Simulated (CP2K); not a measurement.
# A workflow on CH2BCl2 (SMILES [CH2]B(Cl)Cl)

Aim: a geometry optimisation (AM1), then vibrational wavenumbers of CH2BCl2. 

Program for the calculation: CP2K 2026.2.

### Step 1. The structure to begin with

CH2BCl2: 6 atoms, total charge 0, spin state doublet. SMILES: `[CH2]B(Cl)Cl`. All atoms were displaced at random from a relaxed shape. The run starts from this shape.

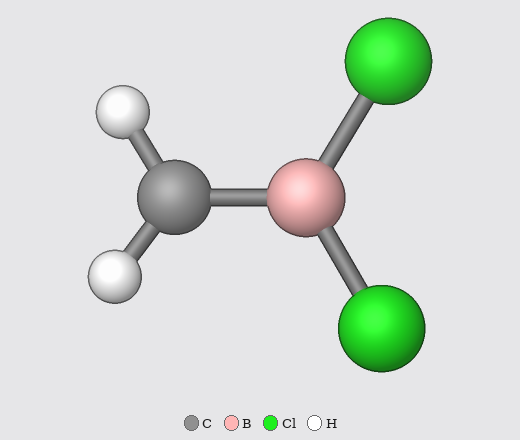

The structure, seen from a chosen angle (carbon grey, boron pink, chlorine green, hydrogen white).

### Step 2. A structure relaxation at AM1 (run 1)

File gas.inp:

```
&FORCE_EVAL
 METHOD QUICKSTEP
 &DFT
  CHARGE 0
  MULTIPLICITY 2
  SPIN_POLARIZED T
  &QS
   METHOD AM1
   EPS_DEFAULT 1.0E-10
   &SE
    &COULOMB
     CUTOFF [angstrom] 50
     RC_RANGE [angstrom] 0
    &END COULOMB
    &EXCHANGE
     CUTOFF [angstrom] 50
     RC_RANGE [angstrom] 0
    &END EXCHANGE
   &END SE
  &END QS
  &POISSON
   PERIODIC NONE
   POISSON_SOLVER ANALYTIC
  &END POISSON
  &SCF
   SCF_GUESS ATOMIC
   EPS_SCF 1.0E-07
   MAX_SCF 80
   ADDED_MOS 2
   &DIAGONALIZATION
    ALGORITHM STANDARD
   &END DIAGONALIZATION
   &MIXING
    METHOD DIRECT_P_MIXING
    ALPHA 0.4
   &END MIXING
  &END SCF
  &PRINT
   &MOMENTS
    PERIODIC F
    REFERENCE COM
    MAX_MOMENT 1
   &END MOMENTS
   &MULLIKEN OFF
   &END MULLIKEN
   &HIRSHFELD OFF
   &END HIRSHFELD
  &END PRINT
 &END DFT
 &SUBSYS
  &CELL
   ABC [angstrom] 13.9 15.3 14.3
   PERIODIC NONE
  &END CELL
  &COORD
   C     -0.100585     0.816805    -0.041236
   B      0.041137    -0.635075     0.066557
   Cl     1.066432    -1.327396     1.241388
   Cl    -0.788241    -1.703423    -1.069953
   H      0.420519     1.566029     0.581069
   H     -0.793801     1.297779    -0.795609
  &END COORD
  &TOPOLOGY
   &CENTER_COORDINATES
   &END CENTER_COORDINATES
  &END TOPOLOGY
 &END SUBSYS
&END FORCE_EVAL
&MOTION
 &GEO_OPT
  OPTIMIZER BFGS
  MAX_ITER 100
  MAX_FORCE 1.0E-04
  RMS_FORCE 6.7E-05
 &END GEO_OPT
 &PRINT
  &TRAJECTORY
   &EACH
    GEO_OPT 1
   &END EACH
  &END TRAJECTORY
  &FORCES ON
   &EACH
    GEO_OPT 1
   &END EACH
  &END FORCES
  &RESTART OFF
  &END RESTART
  &RESTART_HISTORY OFF
  &END RESTART_HISTORY
 &END PRINT
&END MOTION
&GLOBAL
 PROJECT_NAME gas
 RUN_TYPE GEO_OPT
 PRINT_LEVEL LOW
&END GLOBAL
```

On the command line:

```console
$ OMP_NUM_THREADS=1 cp2k.psmp -i gas.inp > gas.out 2>&1
```

The log of the run:

```text
CP2K| version string:                                       CP2K version 2026.2
 CP2K| Input file name                                                   gas.inp

 GLOBAL| Basis set file name                                           BASIS_SET
 GLOBAL| Potential file name                                           POTENTIAL
 GLOBAL| Coordinate file name                                      __STD_INPUT__
 GLOBAL| Method name                                                        CP2K
 GLOBAL| Project name                                                        gas
 GLOBAL| Run type                                                        GEO_OPT
 GLOBAL| FFT library                                                       FFTW3
 GLOBAL| Diagonalization library                                       ScaLAPACK
 GLOBAL| Global print level                                                  LOW
 GLOBAL| Total number of message passing processes                             1
 GLOBAL| Number of threads for this process                                    1
 GLOBAL| CPU model name                                                  UNKNOWN

 GENERATE|  Preliminary Number of Bonds generated:                             0
 GENERATE|  Achieved consistency in connectivity generation.

                                   2008 - 2015

 SEMIEMPIRICAL|                             Coulomb Integral cutoff/taper values
 SEMIEMPIRICAL| Cutoff [a.u.]                                             94.486
 SEMIEMPIRICAL| Taper  [a.u.]                                             94.486
 SEMIEMPIRICAL| Range  [a.u.]                                              0.000

 SEMIEMPIRICAL|                            Exchange Integral cutoff/taper values
 SEMIEMPIRICAL| Cutoff [a.u.]                                             94.486
 SEMIEMPIRICAL| Taper  [a.u.]                                             94.486
 SEMIEMPIRICAL| Range  [a.u.]                                              0.000

 TOTAL NUMBERS AND MAXIMUM NUMBERS

  Total number of            - Atomic kinds:                                   4
                             - Atoms:                                          6
                             - Shell sets:                                    10
                             - Shells:                                        10
                             - Primitive Cartesian functions:                 60
                             - Cartesian basis functions:                     18
                             - Spherical basis functions:                     18

  Maximum angular momentum of the orbital basis functions:                     1

 SCF PARAMETERS         Density guess:                                    ATOMIC
                        --------------------------------------------------------
                        max_scf:                                              80
                        max_scf_history:                                       0
                        max_diis:                                              4
                        --------------------------------------------------------
                        eps_scf:                                        1.00E-07
                        eps_scf_history:                                0.00E+00
                        eps_diis:                                       1.00E-01
                        eps_eigval:                                     1.00E-05
                        --------------------------------------------------------
                        level_shift [a.u.]:                             0.000000
                        added MOs                                         2    2
                        --------------------------------------------------------
                        Mixing method:                           DIRECT_P_MIXING
                        --------------------------------------------------------
                        No outer SCF

 BFGS| Use rational function optimization for step estimation:                NO
 BFGS| Use model Hessian for initial guess:                                  YES
 BFGS| Restart Hessian:                                                       NO
 BFGS| Trust radius:                                                       0.472

 *******************************************************************************
 ***                     STARTING GEOMETRY OPTIMIZATION                      ***
 ***                                   BFGS                                  ***
 *******************************************************************************

 Extrapolation method: initial_guess

 Spin 1

 Number of electrons:                                                         12
 Number of occupied orbitals:                                                 12
 Number of molecular orbitals:                                                14

 Spin 2

 Number of electrons:                                                         11
 Number of occupied orbitals:                                                 11
 Number of molecular orbitals:                                                13

 Number of orbital functions:                                                 18
 Number of independent orbital functions:                                     18

 SCF WAVEFUNCTION OPTIMIZATION

  Step     Update method      Time    Convergence         Total energy    Change
[... 94 lines left out ...]
  Heat of formation [kcal/mol]:                               -36.75720565496388
[... 33 lines left out ...]
 OPT| Convergence limit for RMS gradient                            0.0000670000
[... 76 lines left out ...]
 OPT| Maximum step size is converged                                          NO
[... 70 lines left out ...]
 SE_DIPOLE| Moment [a.u.]           0.04498592      -0.62957820       0.01404068
[... 58 lines left out ...]
  Step     Update method      Time    Convergence         Total energy    Change
[... 54 lines left out ...]
 OPT| RMS step size is converged                                              NO
[... 67 lines left out ...]
 SE_DIPOLE| Derivative [a.u.]       0.00000000       0.00000000       0.00000000
[... 79 lines left out ...]
  Total energy [eV]:                                         -973.66241974920979
[... 33 lines left out ...]
 OPT| Maximum gradient is converged                                           NO
[... 78 lines left out ...]
 OPT| Convergence limit for maximum step size                       0.0030000000
[... 64 lines left out ...]
 SE_DIPOLE| Dipole type                                             non-periodic
[... 32 lines left out ...]
 OPT| RMS gradient is converged                                               NO
[... 74 lines left out ...]
 OPT| Convergence limit for RMS step size                           0.0015000000
[... 61 lines left out ...]
 SE_DIPOLE| Moment [Debye]          0.17777339      -1.57359780       0.10950197
[... 70 lines left out ...]
  *** SCF run converged in    10 steps ***
[... 39 lines left out ...]
 OPT| Convergence limit for maximum gradient                        0.0001000000
[... 70 lines left out ...]
 OPT| Total energy [hartree]                                      -35.7814420108
[... 77 lines left out ...]
  Heat of formation [kcal/mol]:                               -37.17145105053002
[... 33 lines left out ...]
 OPT| Convergence limit for RMS gradient                            0.0000670000
[... 75 lines left out ...]
 OPT| Maximum step size is converged                                          NO
[... 71 lines left out ...]
 SE_DIPOLE| Moment [a.u.]           0.06333719      -0.61236793       0.03553569
[... 46 lines left out ...]
 OPT| Maximum step size is converged                                          NO
[... 71 lines left out ...]
 SE_DIPOLE| Moment [a.u.]           0.06699179      -0.59200656       0.04351700
[... 58 lines left out ...]
  Step     Update method      Time    Convergence         Total energy    Change
[... 57 lines left out ...]
 OPT| RMS step size is converged                                              NO
[... 70 lines left out ...]
 SE_DIPOLE| Derivative [a.u.]       0.00000000       0.00000000       0.00000000
[... 84 lines left out ...]
  Total energy [eV]:                                         -973.68353636557254
[... 33 lines left out ...]
 OPT| Maximum gradient is converged                                           NO
[... 82 lines left out ...]
 OPT| Convergence limit for maximum step size                       0.0030000000
[... 72 lines left out ...]
 SE_DIPOLE| Dipole type                                             non-periodic
[... 32 lines left out ...]
 OPT| RMS gradient is converged                                               NO
[... 82 lines left out ...]
 OPT| Convergence limit for RMS step size                           0.0015000000
[... 68 lines left out ...]
 SE_DIPOLE| Moment [Debye]          0.16164208      -1.45420138       0.10611256
[... 72 lines left out ...]
  *** SCF run converged in    12 steps ***
[... 39 lines left out ...]
 OPT| Convergence limit for maximum gradient                        0.0001000000
[... 70 lines left out ...]
 OPT| Total energy [hartree]                                      -35.7822625974
[... 74 lines left out ...]
  Heat of formation [kcal/mol]:                               -37.68639441956882
[... 33 lines left out ...]
 OPT| Convergence limit for RMS gradient                            0.0000670000
[... 74 lines left out ...]
 OPT| Maximum step size is converged                                          NO
[... 68 lines left out ...]
 SE_DIPOLE| Moment [a.u.]           0.06250952      -0.56397687       0.04209948
[... 58 lines left out ...]
  Step     Update method      Time    Convergence         Total energy    Change
[... 49 lines left out ...]
 OPT| RMS step size is converged                                              NO
[... 62 lines left out ...]
 SE_DIPOLE| Derivative [a.u.]       0.00000000       0.00000000       0.00000000
[... 1 line left out ...]
 ENERGY| Total FORCE_EVAL ( QS ) energy [hartree]            -35.782266939583522

 OPT| **************************************************************************
 OPT| Step number                                                             46
 OPT| Optimization method                                                   BFGS
 OPT| Total energy [hartree]                                      -35.7822669396
 OPT| Effective energy change [hartree]                            -0.0000000018
 OPT| Predicted energy change [hartree]                            -0.0000000018
 OPT| Scaling factor                                                0.4807412232
 OPT| Step size                                                     0.0004773538
 OPT| Trust radius                                                  0.4724315332
 OPT| Decrease in energy                                                     YES
 OPT| Used time [s]                                                        0.035
 OPT|
 OPT| Maximum step size                                             0.0004773538
 OPT| Convergence limit for maximum step size                       0.0030000000
 OPT| Maximum step size is converged                                         YES
 OPT|
 OPT| RMS step size                                                 0.0002308714
 OPT| Convergence limit for RMS step size                           0.0015000000
 OPT| RMS step size is converged                                             YES
 OPT|
 OPT| Maximum gradient                                              0.0000043572
 OPT| Convergence limit for maximum gradient                        0.0001000000
 OPT| Maximum gradient is converged                                          YES
 OPT|
 OPT| RMS gradient                                                  0.0000019518
 OPT| Convergence limit for RMS gradient                            0.0000670000
 OPT| RMS gradient is converged                                              YES
 OPT| **************************************************************************
 OPT| Estimated peak process memory after this step [MiB]                    139

 *******************************************************************************
 ***                    GEOMETRY OPTIMIZATION COMPLETED                      ***
 *******************************************************************************

 write_final_structure: Optimization converged, writing XYZ file gladly:
  gas-FINAL-1_46.xyz

 write_final_structure: Optimization converged, writing CIF file gladly:
  gas-FINAL-1_46.cif

 write_final_structure: Done!

                    Reevaluating energy at the minimum

 Extrapolation method: ASPC

 Spin 1

 Number of electrons:                                                         12
 Number of occupied orbitals:                                                 12
 Number of molecular orbitals:                                                14

 Spin 2

 Number of electrons:                                                         11
 Number of occupied orbitals:                                                 11
 Number of molecular orbitals:                                                13

 Number of orbital functions:                                                 18
 Number of independent orbital functions:                                     18

 SCF WAVEFUNCTION OPTIMIZATION

  Step     Update method      Time    Convergence         Total energy    Change
  ------------------------------------------------------------------------------
     1 P_Mix/Diag. 0.40E+00    0.0     0.00058349       -35.7822619395 -3.58E+01
     2 P_Mix/Diag. 0.40E+00    0.0     0.00048880       -35.7822632654 -1.33E-06
     3 DIIS/Diag.  0.67E-04    0.0     0.00080438       -35.7822643145 -1.05E-06
     4 DIIS/Diag.  0.45E-04    0.0     0.00009319       -35.7822668998 -2.59E-06
     5 DIIS/Diag.  0.64E-04    0.0     0.00005830       -35.7822668579  4.18E-08
     6 DIIS/Diag.  0.52E-04    0.0     0.00024854       -35.7822668859 -2.80E-08
     7 DIIS/Diag.  0.92E-06    0.0     0.00000262       -35.7822669396 -5.37E-08
     8 DIIS/Diag.  0.42E-06    0.0     0.00000175       -35.7822669396 -1.60E-11
     9 DIIS/Diag.  0.13E-06    0.0     0.00000054       -35.7822669396 -3.89E-12
    10 DIIS/Diag.  0.44E-07    0.0     0.00000008       -35.7822669396 -4.48E-13

  *** SCF run converged in    10 steps ***

  Core-core repulsion energy [eV]:                           1125.58056267715483
  Core Hamiltonian energy [eV]:                             -1569.21933706188179
  Two-electron integral energy [eV]:                        -1060.09245313208726
  Electronic energy [eV]:                                   -2099.26556362792553

  Total energy [eV]:                                         -973.68500095077047

  Atomic reference energy [eV]:                               972.05073799013689
  Heat of formation [kcal/mol]:                               -37.68700215952657

 SE_DIPOLE| Dipole type                                             non-periodic
 SE_DIPOLE| Moment [a.u.]           0.06246965      -0.56364498       0.04215211
 SE_DIPOLE| Moment [Debye]          0.15878201      -1.43264249       0.10713996
 SE_DIPOLE| Derivative [a.u.]       0.00000000       0.00000000       0.00000000

 ENERGY| Total FORCE_EVAL ( QS ) energy [hartree]            -35.782266939583501

 MEMORY| Estimated peak process memory [MiB]                                 139

 -------------------------------------------------------------------------------
 -                                                                             -
 -                                T I M I N G                                  -
 -                                                                             -
 -------------------------------------------------------------------------------
 SUBROUTINE                       CALLS  ASD         SELF TIME        TOTAL TIME
                                MAXIMUM       AVERAGE  MAXIMUM  AVERAGE  MAXIMUM
 CP2K                                 1  1.0    0.003    0.003    2.327    2.327
 cp_geo_opt                           1  2.0    0.000    0.000    2.318    2.318
 geoopt_bfgs                          1  3.0    0.009    0.009    2.318    2.318
 cp_eval_at                          48  4.0    0.007    0.007    2.284    2.284
 qs_forces                           47  5.0    0.004    0.004    2.244    2.244
 qs_energies                         48  6.0    0.002    0.002    2.176    2.176
 scf_env_do_scf                      48  7.0    0.002    0.002    2.013    2.013
 scf_env_do_scf_inner_loop          712  8.0    0.040    0.040    2.011    2.011
 qs_scf_new_mos                     712  9.0    0.009    0.009    1.477    1.477
 calculate_dm_sparse               1518 10.0    0.007    0.007    1.045    1.045
 cp_dbcsr_plus_fm_fm_t             1518 11.0    0.016    0.016    1.034    1.034
 dbcsr_multiply_generic            1518 12.0    0.045    0.045    0.772    0.772
 rebuild_ks_matrix                  759  9.8    0.001    0.001    0.444    0.444
 build_se_fock_matrix               759 10.8    0.009    0.009    0.443    0.443
 qs_ks_update_qs_env                712  9.0    0.004    0.004    0.413    0.413
 -------------------------------------------------------------------------------

 -------------------------------------------------------------------------------
```

Wall time 2.7 s (1 thread of Arm Neoverse N1, shared host); peak memory 0.14 GiB.

The path in brief:

```csv
step,energy from the first frame kept (eV),largest force (eV/Å)
1,0.0000,0.7065
3,-0.0164,0.1740
5,-0.0176,0.0413
7,-0.0178,0.0221
9,-0.0178,0.0074
11,-0.0178,0.0171
13,-0.0180,0.0542
15,-0.0182,0.0877
17,0.1045,2.0144
19,-0.0194,0.0468
21,-0.0226,0.1933
23,-0.0235,0.2284
25,-0.0272,0.0609
27,-0.0285,0.4518
29,-0.0316,0.1459
31,-0.0361,0.0408
33,-0.0347,0.3788
35,-0.0389,0.0236
37,-0.0395,0.0222
39,-0.0400,0.0856
41,-0.0402,0.0142
43,-0.0403,0.0081
45,-0.0403,0.0012
47,-0.0403,0.0003
```

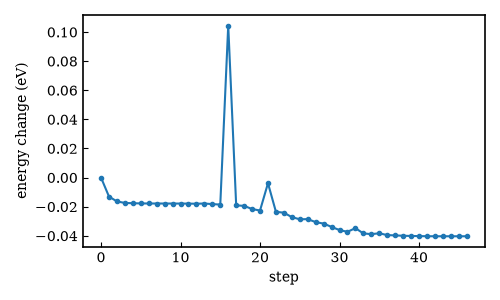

Energy along the run.

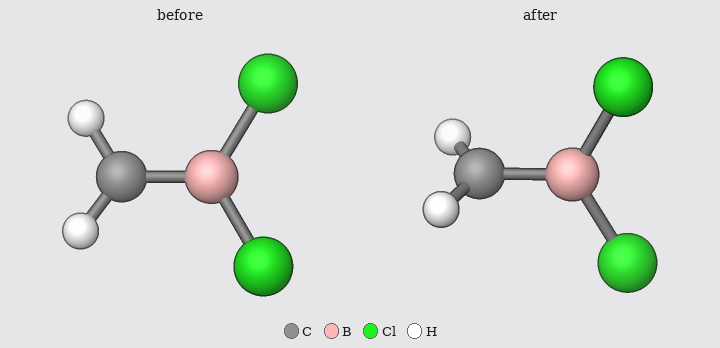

Before and after, at one scale.

After the run. Bond lengths: C1–B2 1.512 Å, B2–Cl3 1.713 Å, B2–Cl4 1.713 Å, C1–H5 1.086 Å, C1–H6 1.086 Å. Angles: C1–B2–Cl3 120.2°, C1–B2–Cl4 120.2°, Cl3–B2–Cl4 119.5°, B2–C1–H5 119.3°, B2–C1–H6 119.3°, H5–C1–H6 121.5°.

[end of part 1 of 2]
